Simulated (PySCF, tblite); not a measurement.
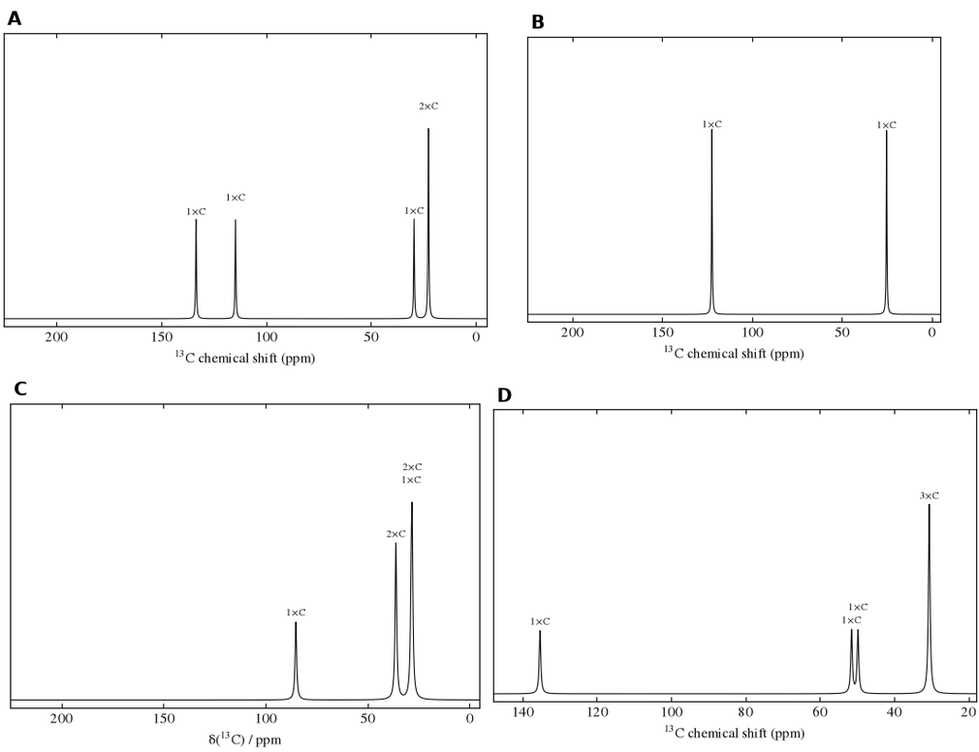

GIAO shifts, PBE0/pcSseg-1 in PySCF, at a GFN2-xTB geometry (a minimum by its frequencies), against TMS for ¹³C computed at the same level. Gas phase, fully decoupled, line heights follow the number of nuclei, widths are arbitrary (no quadrupolar broadening); values of one conformer, averaged over nuclei that symmetry, rotation about single bonds or inversion at nitrogen exchange, these motions taken as fast; other conformers aren't averaged in.

> Which panel belongs to which molecule?
1. C₆H₁₁NO₂, SMILES O=[N+]([O-])C1CCCCC1
2. C₅H₁₀N₂, SMILES C=N/N=C\C(C)C
3. C₂H₇F₂NSi, SMILES N[SiH2]CC(F)F
4. C₆H₁₂F₃N, SMILES CC(C)(C)NCC(F)(F)F

A: 2 (133.4 (1 C), 114.5 (1 C), 29.4 (1 C), 22.6 (2 C) ppm)
B: 3 (122.3 (1 C), 25.1 (1 C) ppm)
C: 1 (85.1 (1 C), 36.1 (2 C), 28.6 (1 C), 28.1 (2 C) ppm)
D: 4 (135.3 (1 C), 51.4 (1 C), 49.7 (1 C), 30.5 (3 C) ppm)

Limits of at least one run: the tight-binding geometry is rougher than a DFT one and adds to the error.

Time and hardware: 4 of the runs behind this (PBE0/pcSseg-1 NMR shielding; inputs of 13 to 22 atoms) took 17 to 41 s of wall time each, on one thread (processor not recorded).
